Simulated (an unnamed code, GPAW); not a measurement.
## Dielectric function and optical constants of Ca3GeS (model structure)

Aim: the dielectric function of Ca3GeS (model structure), and the optical constants that follow from it. The structure is a model built here, which may or may not match a known phase. It was built so: All O replaced by S and Sn replaced by Ge in the Pm-3m structure of Ca3SnO. The cell is first relaxed with the unnamed code.

Calculated with GPAW 26.7.0; DFT, PBE, plane-wave PAW (GPAW data sets), scalar-relativistic, RPA, optical limit.

## Step 1: The structure

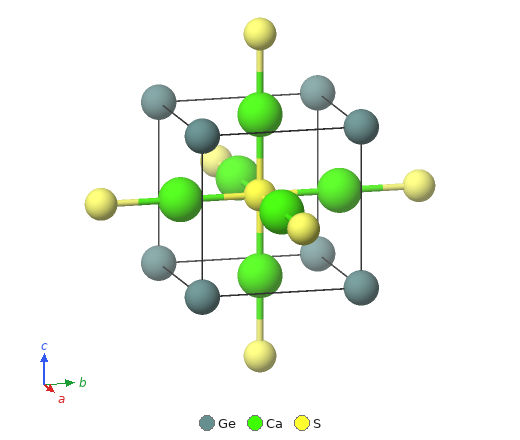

The cell as given, slightly off an axis (germanium teal, calcium green, sulfur yellow). Some periodic images of atoms are drawn too.

Coordinates:

```cif
data_structure
_symmetry_space_group_name_H-M 'P 1'
_symmetry_Int_Tables_number 1
_cell_length_a 4.9527
_cell_length_b 4.9527
_cell_length_c 4.9527
_cell_angle_alpha 90.000
_cell_angle_beta 90.000
_cell_angle_gamma 90.000
_cell_volume 121.49
loop_
_atom_site_label
_atom_site_type_symbol
_atom_site_fract_x
_atom_site_fract_y
_atom_site_fract_z
_atom_site_occupancy
Ge1 Ge 0.00000 0.00000 0.00000 1
Ca2 Ca 0.50000 0.50000 0.00000 1
Ca3 Ca 0.50000 0.00000 0.50000 1
Ca4 Ca 0.00000 0.50000 0.50000 1
S5 S 0.50000 0.50000 0.50000 1
```

## Step 2: Relaxation

The structure was built or cut out here, so it is relaxed before any spectrum is computed.

This step: DFT, PBE, plane-wave PAW, default files, scalar-relativistic, relaxation (unnamed code).

File input.yaml:

```yaml
crystal:
  lattice:
    - [4.95270668, 0.0, 0.0]
    - [0.0, 4.95270668, 0.0]
    - [0.0, 0.0, 4.95270668]
  atoms:
    - { symbol: Ge, position: [0.0, 0.0, 0.0] }
    - { symbol: Ca, position: [0.5, 0.5, 0.0] }
    - { symbol: Ca, position: [0.5, 0.0, 0.5] }
    - { symbol: Ca, position: [0.0, 0.5, 0.5] }
    - { symbol: S, position: [0.5, 0.5, 0.5] }
kpoints:
  mp_grid: { grid: [5, 5, 5] }
scf:
  occupations: { method: fermi_dirac, width: 0.05 }
hamiltonian:
  xc: pbe
output:
  forces: true
  stress: true
relax:
  f_tol: 0.02
  max_steps: 50
  cell: {}
```

Started as:

```
$ dft run input.yaml --threads 1 --pin off --max-ram 4096MiB --backend cpu --events-out ev --progress --plain --runs-dir out
```

Numbers of over 12 decimals in the logs are rounded to 6 here.

The log of the run:

```text
Engine: dft, aarch64-unknown-linux-gnu
Pseudopotentials: kind: paw
Pseudopotential: Ge, paw, valence charge 14, recommended cutoff 420 eV (normal), Ge.paw
Pseudopotential: Ca, paw, valence charge 10, recommended cutoff 420 eV (normal), Ca.paw
Pseudopotential: S, paw, valence charge 6, recommended cutoff 420 eV (normal), S.paw
Functional definition: PBE
  parameter kappa = 0.804
  parameter beta = 0.066725
  exchange = pbe_x(kappa = kappa, mu = beta*pi^2/3)
  correlation = pbe_c(beta = beta)
Crystal: 5 atoms, lattice volume = 121.486 Å³
Basis set: ecut = 420 eV, 2373 PW (Γ), exchange–correlation on 72×72×72 points (8 copies of the dense FFT grid, shifted against one another)
Bands: 30, of which v1, the nominal top of the filled ones, is band 25 counted from 1 (24 counted from 0)
Symmetry: 48 space group operations
Space group: Pm-3m (ITA 221), of the structure as read, at distance tolerance 5.0e-5 Å
k-points: 10 of 125
Non-local potential: Ge, projectors of the file, l = 0: 2, l = 1: 2, l = 2: 3, l = 3: 1
Non-local potential: Ca, projectors of the file, l = 0: 3, l = 1: 2, l = 2: 2
Non-local potential: S, projectors of the file, l = 0: 2, l = 1: 2, l = 2: 2
PAW form: soft (Blöchl's): semilocal exchange-correlation on the pseudo side does not see the compensation charge
PAW one-centre angular grid: Ge, 590 points (default); XC on 64 Gauss nodes
PAW one-centre angular grid: Ca, 110 points (default); XC on 64 Gauss nodes
PAW one-centre angular grid: S, 110 points (default); XC on 64 Gauss nodes
Initial density: superposition of atomic densities (neutral atoms: chi_scale 0, normalization atom), corrected by the library's trained network
Initial wavefunctions: pseudopotential atomic-orbital guess
Functional: x = pbe(κ = 0.804, μ = 0.219515), c = pbe(β = 0.066725)
SCF iter   1: F=—  HF=-10651.718656 eV  |F-HF|=—  |Δ(HF+E_count)|=         —  Δρ=1.89e-3  dr2=9.27e-3  ethr=1.77e-3  ⟨swp⟩=10.2  Hψ=3406  notcnv=0  defer=2
automatic band count: the SCF goes on with 35 bands, as 30 were too few: the levels above may hold too much charge
preconditioner: auto → Kerker (q_TF=auto, 2.353 Å⁻¹)  [metal: Δε(μ)=0.092 eV  Ē_g=6.296 eV  σ=0.050 eV  W_gap=0.40  n_scr=26 (ndim 8)  ℏωp=12.6 eV  f_vac=0.000  D(μ)=0.59/eV (n_scr^D=0)]
SCF iter   2: F=—  HF=-10651.716222 eV  |F-HF|=—  |Δ(HF+E_count)|=   2.43e-3  Δρ=1.24e-3  dr2=4.56e-3  ethr=1.85e-5  ⟨swp⟩=2.0  Hψ=503  notcnv=0  defer=4
SCF iter   3: F=—  HF=-10651.715166 eV  |F-HF|=—  |Δ(HF+E_count)|=   1.06e-3  Δρ=5.96e-4  dr2=4.57e-4  ethr=9.12e-6  ⟨swp⟩=2.0  Hψ=430  notcnv=0  defer=5
SCF iter   4: F=—  HF=-10651.715054 eV  |F-HF|=—  |Δ(HF+E_count)|=   1.12e-4  Δρ=2.14e-4  dr2=9.85e-5  ethr=9.14e-7  ⟨swp⟩=2.0  Hψ=535  notcnv=0  defer=5
SCF iter   5: F=—  HF=-10651.715027 eV  |F-HF|=—  |Δ(HF+E_count)|=   2.67e-5  Δρ=9.65e-5  dr2=2.83e-5  ethr=1.97e-7  ⟨swp⟩=2.0  Hψ=547  notcnv=0  defer=5
SCF iter   6: F=—  HF=-10651.715014 eV  |F-HF|=—  |Δ(HF+E_count)|=   1.26e-5  Δρ=2.52e-5  dr2=1.09e-6  ethr=5.66e-8  ⟨swp⟩=2.0  Hψ=549  notcnv=0  defer=5
SCF iter   7: F=-10651.715015 eV  HF=-10651.715015 eV  |F-HF|=1.49e-8  |Δ(HF+E_count)|=   3.80e-7  Δρ=6.49e-6  dr2=7.62e-8  ethr=2.00e-10  ⟨swp⟩=3.0  Hψ=1178  notcnv=0
SCF 1 converged in 7 iterations: F = -10651.715015 eV  dr2 = 7.62e-8
  greatest PAW one-centre occupation: 0.998 electrons in one spin orbital (limit 2), on the Ge atom at site 0 (counted from 0), in its partial waves of l = 2
relax step   1: F+E_penalty+E_count = -10651.71501453 eV  Δ(F+E_penalty+E_count) = +0.000e0 eV  max|allowed force component| = 1.298e-28 eV/Å  Δτ_max = 0.0000 Å  P = +10.018 GPa  Ω = 121.486 Å³  (7 SCF iters, dr2 threshold 1.00e-7 eV, accepted)
Crystal: 5 atoms, lattice volume = 140.098 Å³
Basis set: ecut = 420 eV, 2777 PW (Γ), exchange–correlation on 72×72×72 points (8 copies of the dense FFT grid, shifted against one another)
Bands: 35, of which v1, the nominal top of the filled ones, is band 25 counted from 1 (24 counted from 0)
Initial density: handed on by an earlier stage of this run
Initial wavefunctions: those handed on with the density
iter 1 solved again at ethr=6.11e-4 eV; its pass at ethr=3.10e-3 eV (dr2=3.06e-1 eV) is discarded
SCF iter   1: F=—  HF=-10652.400418 eV  |F-HF|=—  |Δ(HF+E_count)|=         —  Δρ=7.28e-3  dr2=3.05e-1  ethr=6.11e-4  ⟨swp⟩=1.3  Hψ=1946  notcnv=0
preconditioner: auto → Resta (q_TF=auto, 2.298 Å⁻¹)  ε∞=4.8  [insulator: Δε(μ)=0.332 eV  Ē_g=6.004 eV  σ=0.050 eV  W_gap=0.93  n_scr=26 (ndim 8)  ℏωp=11.7 eV  f_vac=0.000  D(μ)=0.08/eV (n_scr^D=0)  ε∞_Penn≈4.8]
SCF iter   2: F=—  HF=-10652.328544 eV  |F-HF|=—  |Δ(HF+E_count)|=   7.19e-2  Δρ=2.70e-3  dr2=2.89e-2  ethr=6.10e-4  ⟨swp⟩=2.5  Hψ=488  notcnv=0
SCF iter   3: F=—  HF=-10652.323487 eV  |F-HF|=—  |Δ(HF+E_count)|=   5.06e-3  Δρ=1.38e-3  dr2=3.46e-3  ethr=5.78e-5  ⟨swp⟩=2.2  Hψ=723  notcnv=0  defer=10
SCF iter   4: F=—  HF=-10652.323547 eV  |F-HF|=—  |Δ(HF+E_count)|=   6.00e-5  Δρ=7.41e-4  dr2=1.27e-3  ethr=6.93e-6  ⟨swp⟩=2.0  Hψ=504  notcnv=0  defer=10
SCF iter   5: F=—  HF=-10652.323671 eV  |F-HF|=—  |Δ(HF+E_count)|=   1.24e-4  Δρ=1.75e-4  dr2=6.87e-5  ethr=2.54e-6  ⟨swp⟩=2.0  Hψ=398  notcnv=0  defer=10
SCF iter   6: F=—  HF=-10652.323499 eV  |F-HF|=—  |Δ(HF+E_count)|=   1.72e-4  Δρ=3.63e-5  dr2=1.63e-6  ethr=1.37e-7  ⟨swp⟩=2.9  Hψ=546  notcnv=0  defer=10
SCF iter   7: F=-10652.323499 eV  HF=-10652.323499 eV  |F-HF|=4.67e-8  |Δ(HF+E_count)|=   1.23e-7  Δρ=8.06e-6  dr2=9.36e-8  ethr=1.00e-9  ⟨swp⟩=4.0  Hψ=1122  notcnv=0
SCF 2 converged in 7 iterations: F = -10652.323499 eV  dr2 = 9.36e-8
relax step   2: F+E_penalty+E_count = -10652.32349885 eV  Δ(F+E_penalty+E_count) = -6.085e-1 eV  max|allowed force component| = 1.592e-29 eV/Å  Δτ_max = 0.0000 Å  P = +1.446 GPa  Ω = 140.098 Å³  energy of the carried Pulay correction = -1.100e-3 eV  (7 SCF iters, dr2 threshold 5.00e-7 eV, accepted)
Crystal: 5 atoms, lattice volume = 143.809 Å³
Basis set: ecut = 420 eV, 2801 PW (Γ), exchange–correlation on 72×72×72 points (8 copies of the dense FFT grid, shifted against one another)
iter 1 solved again at ethr=1.75e-5 eV; its pass at ethr=3.10e-3 eV (dr2=8.74e-3 eV) is discarded
SCF iter   1: F=—  HF=-10652.345853 eV  |F-HF|=—  |Δ(HF+E_count)|=         —  Δρ=1.23e-3  dr2=8.68e-3  ethr=1.75e-5  ⟨swp⟩=2.1  Hψ=1822  notcnv=0
preconditioner: auto → Kerker (q_TF=auto, 2.288 Å⁻¹)  [metal: Δε(μ)=0.087 eV  Ē_g=5.867 eV  σ=0.050 eV  W_gap=0.41  n_scr=26 (ndim 8)  ℏωp=11.6 eV  f_vac=0.000  D(μ)=0.47/eV (n_scr^D=0)]
SCF iter   2: F=—  HF=-10652.344321 eV  |F-HF|=—  |Δ(HF+E_count)|=   1.53e-3  Δρ=6.44e-4  dr2=2.30e-3  ethr=1.74e-5  ⟨swp⟩=2.0  Hψ=376  notcnv=0
SCF iter   3: F=—  HF=-10652.343889 eV  |F-HF|=—  |Δ(HF+E_count)|=   4.32e-4  Δρ=2.60e-4  dr2=1.74e-4  ethr=4.60e-6  ⟨swp⟩=2.4  Hψ=465  notcnv=0
SCF iter   4: F=—  HF=-10652.343641 eV  |F-HF|=—  |Δ(HF+E_count)|=   2.48e-4  Δρ=1.45e-4  dr2=6.66e-5  ethr=3.48e-7  ⟨swp⟩=2.0  Hψ=571  notcnv=0
SCF iter   5: F=—  HF=-10652.343629 eV  |F-HF|=—  |Δ(HF+E_count)|=   1.24e-5  Δρ=5.10e-5  dr2=9.34e-6  ethr=1.33e-7  ⟨swp⟩=2.0  Hψ=570  notcnv=0
SCF iter   6: F=-10652.343627 eV  HF=-10652.343627 eV  |F-HF|=3.60e-8  |Δ(HF+E_count)|=   1.41e-6  Δρ=1.17e-5  dr2=4.01e-7  ethr=1.00e-9  ⟨swp⟩=3.0  Hψ=1315  notcnv=0
SCF 3 converged in 6 iterations: F = -10652.343627 eV  dr2 = 4.01e-7
relax step   3: F+E_penalty+E_count = -10652.34362744 eV  Δ(F+E_penalty+E_count) = -2.013e-2 eV  max|allowed force component| = 1.096e-29 eV/Å  Δτ_max = 0.0000 Å  P = +0.339 GPa  Ω = 143.809 Å³  energy of the carried Pulay correction = -1.301e-3 eV  (6 SCF iters, dr2 threshold 5.00e-7 eV, accepted)
[...]
relax step   4: F+E_penalty+E_count = -10652.34487774 eV  Δ(F+E_penalty+E_count) = -1.250e-3 eV  max|allowed force component| = 1.038e-29 eV/Å  Δτ_max = 0.0000 Å  P = +0.022 GPa  Ω = 144.985 Å³  energy of the carried Pulay correction = -1.364e-3 eV  (6 SCF iters, dr2 threshold 2.87e-7 eV, accepted)
[...]
relax step   5: F+E_penalty+E_count = -10652.34773561 eV  Δ(F+E_penalty+E_count) = -2.858e-3 eV  max|allowed force component| = 1.009e-29 eV/Å  Δτ_max = 0.0000 Å  P = +0.058 GPa  Ω = 144.985 Å³  stress off target by 5.81e-2 GPa  SCF on the basis re-selected at this cell (its energy is not comparable with the rows above)  (9 SCF iters)
[...]
relax step   6: F+E_penalty+E_count = -10652.34776394 eV  Δ(F+E_penalty+E_count) = -2.832e-5 eV  max|allowed force component| = 4.944e-30 eV/Å  Δτ_max = 0.0000 Å  P = +0.002 GPa  Ω = 145.202 Å³  energy of the carried Pulay correction = -1.249e-5 eV  (6 SCF iters, dr2 threshold 8.45e-9 eV, accepted)
iter 1 solved again at ethr=1.66e-6 eV; its pass at ethr=3.10e-3 eV (dr2=8.28e-4 eV) is discarded
SCF iter   1: F=—  HF=-10652.348005 eV  |F-HF|=—  |Δ(HF+E_count)|=         —  Δρ=5.30e-6  dr2=1.21e-8  ethr=1.66e-6  ⟨swp⟩=2.6  Hψ=2696  notcnv=0
eigensolver tolerance schedule: the retry pair's looser diagonalisation over-reported the residual by 68384.13 of it (diagonalisation noise at an unbounded share of the residual, at the tolerance the schedule requests for it); recorded, not acted on — ethr = c·dr2/N_el stays at c = 1.0e-1
preconditioner: auto → Kerker (q_TF=auto, 2.284 Å⁻¹)  [metal: Δε(μ)=0.021 eV  Ē_g=5.823 eV  σ=0.050 eV  W_gap=0.10  n_scr=26 (ndim 8)  ℏωp=11.5 eV  f_vac=0.000  D(μ)=0.57/eV (n_scr^D=0)]
SCF iter   2: F=—  HF=-10652.347770 eV  |F-HF|=—  |Δ(HF+E_count)|=   2.36e-4  Δρ=2.93e-6  dr2=4.75e-9  ethr=2.42e-11  ⟨swp⟩=4.1  Hψ=890  notcnv=0
SCF iter   3: F=—  HF=-10652.347770 eV  |F-HF|=—  |Δ(HF+E_count)|=  2.73e-10  Δρ=1.89e-6  dr2=1.96e-9  ethr=9.49e-12  ⟨swp⟩=2.0  Hψ=510  notcnv=0
SCF iter   4: F=—  HF=-10652.347770 eV  |F-HF|=—  |Δ(HF+E_count)|=   2.10e-9  Δρ=1.07e-6  dr2=7.54e-10  ethr=3.93e-12  ⟨swp⟩=2.0  Hψ=464  notcnv=0
SCF iter   5: F=-10652.347770 eV  HF=-10652.347770 eV  |F-HF|=1.09e-11  |Δ(HF+E_count)|=   1.10e-9  Δρ=1.57e-7  dr2=2.11e-11  ethr=1.00e-12  ⟨swp⟩=3.6  Hψ=1472  notcnv=0
SCF 7 converged in 5 iterations: F = -10652.347770 eV  dr2 = 2.11e-11
relax step   7: F+E_penalty+E_count = -10652.34776962 eV  Δ(F+E_penalty+E_count) = -5.687e-6 eV  max|allowed force component| = 1.442e-29 eV/Å  Δτ_max = 0.0000 Å  P = +0.002 GPa  Ω = 145.202 Å³  stress off target by 2.02e-3 GPa  SCF on the basis re-selected at this cell (its energy is not comparable with the rows above)  (5 SCF iters)
basis re-selected at this cell: Δ(F+E_penalty+E_count) = -5.687e-6 eV, ΔP = -0.000 GPa vs the last step (what re-selecting the basis moved, of the pressure what is left beyond the Pulay correction that the steps carried, after the strain that the cell walked since its last selection, with what the two solves' SCF thresholds leave and, on support functions, any second-order correction that the steps lacked; it is no m [...]
SCF converged after 5 iterations
Free energy (F): -10652.347770 eV
Harris-Foulkes:  -10652.347770 eV  (|F-HF|=1.09e-11)
Internal energy: -10652.343113 eV  (E = F + TS)
E sigma→0 (E₀):  -10652.345442 eV
Entropy (-TS):   -0.004656 eV (-0.931 meV/atom)
Fermi energy:    7.045303 eV
--- Per-component energies (eV) ---
  E_band       = -635.167379
  E_kinetic    = 1052.903507
  E_local      = -5078.668497  (includes V_loc(G=0)·N_el)
  E_nonlocal   = 635.682643
  E_hartree    = 1965.030426
  E_xc         = -584.587260
  E_vxc        = -665.815494  (∫ρ·V_xc dr)
  E_paw        = -5194.130355  (= ΣΔE_a)
  E_vpaw       = -509.330767  (= ΣTr[D̂ρ^β])
  E_aug_tail   = 0.000269  (compensation charges beyond the density's cutoff)
  E_ewald      = -3448.573846
  E_smearing   = -0.004656  (= −TS)
  E_closure    = -0.000000  (closes the sum)
  Σ components = -10652.347770   (vs F -10652.347770, Δ=0.00e0)
--- Forces (eV/Å), atoms counted from 1 ---
  atom   1  Ge     0.00000000    -0.00000000    -0.00000000
  atom   2  Ca     0.00000000    -0.00000000     0.00000000
  atom   3  Ca    -0.00000000    -0.00000000     0.00000000
  atom   4  Ca     0.00000000     0.00000000     0.00000000
  atom   5  S     -0.00000000    -0.00000000     0.00000000
  max |Σ_I F_I| component: 9.60e-30 eV/Å
--- Stress (GPa, compression-positive) ---
        0.002018       0.000000      -0.000000
        0.000000       0.002018      -0.000000
       -0.000000      -0.000000       0.002018
  P = ⅓ Tr σ = 0.0020 GPa (0.020 kbar)
--- Relaxed structure (5 steps of the walk, 5 accepted, 2 SCFs on fresh bases) ---
  F+E_penalty+E_count = -10652.34776962 eV   max|allowed force component| = 1.442e-29 eV/Å   (the final SCF, on the basis selected at the relaxed cell)
  cell:  # Å, volume = 145.2021 Å³
    - [5.256028, 0, 0]
    - [0, 5.256028, 0]
    - [0, 0, 5.256028]
  atoms:
    - { symbol: Ge, position: [0, 0, 0] }
    - { symbol: Ca, position: [0.5, 0.5, 0] }
    - { symbol: Ca, position: [0.5, 0, 0.5] }
    - { symbol: Ca, position: [0, 0.5, 0.5] }
    - { symbol: S, position: [0.5, 0.5, 0.5] }
```

Run time: 19 s. Hardware: 1 thread of Arm Neoverse V1, shared host; peak memory 0.39 GiB.

Relaxation path:

| step | energy less that of the first step (eV) | largest force component (eV/Å) | pressure (GPa) | volume (Å³) |
| --- | --- | --- | --- | --- |
| 1 | 0.0000 | 0.0000 | 10.02 | 121.49 |
| 2 | -0.6085 | 0.0000 | 1.45 | 140.10 |
| 3 | -0.6286 | 0.0000 | 0.34 | 143.81 |
| 4 | -0.6299 | 0.0000 | 0.02 | 144.98 |
| 5* | -0.6327 | 0.0000 | 0.06 | 144.98 |
| 6 | -0.6327 | 0.0000 | 0.00 | 145.20 |
| 7* | -0.6328 | 0.0000 | 0.00 | 145.20 |

Relaxation steps marked * repeat the geometry before them on a plane-wave basis chosen anew for their cell, so energy and pressure can jump there.

Forces are held to the 48 operations that the run works with; a distortion that breaks them can't arise in this run.

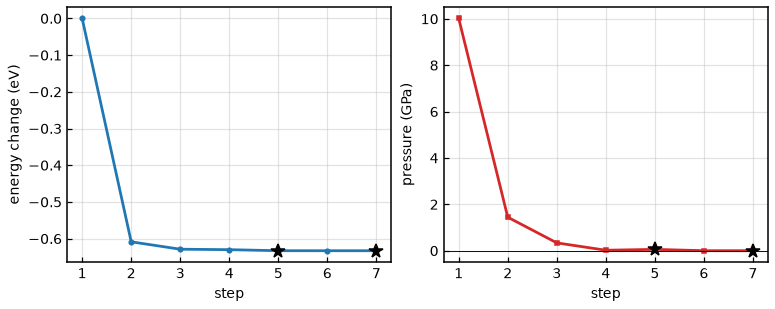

Energy and pressure along the relaxation. Stars mark steps on a basis chosen anew.

| conventional cell, symmetrised | before | after | change |
| --- | --- | --- | --- |
| a (Å) | 4.953 | 5.256 | +6.1 % |
| b (Å) | 4.953 | 5.256 | +6.1 % |
| c (Å) | 4.953 | 5.256 | +6.1 % |
| volume (Å³/atom) | 24.30 | 29.04 | +19.5 % |

The relaxed structure:

```xyz
5
Lattice="5.2560 0.0000 0.0000 0.0000 5.2560 0.0000 0.0000 0.0000 5.2560" Properties=species:S:1:pos:R:3 pbc="T T T"
Ge    0.0000    0.0000    0.0000
Ca    2.6280    2.6280    0.0000
Ca    2.6280    0.0000    2.6280
Ca    0.0000    2.6280    2.6280
S     2.6280    2.6280    2.6280
```

The relaxation ends with a pressure of 0.00 GPa.

(Part 1 of 3 ends here.)

[Machine, clock and banner lines and Python warnings are left out of the logs.]

[Logs are printed without paths, hosts, clocks, repeated set-up lines and the standing remarks that a program may print on its own settings, such as how far it seeks lower states.]

[Hosts, paths, dates, database ids (printed as entryN), source tags and the programs' standing remarks are cut or masked in the printed files.]
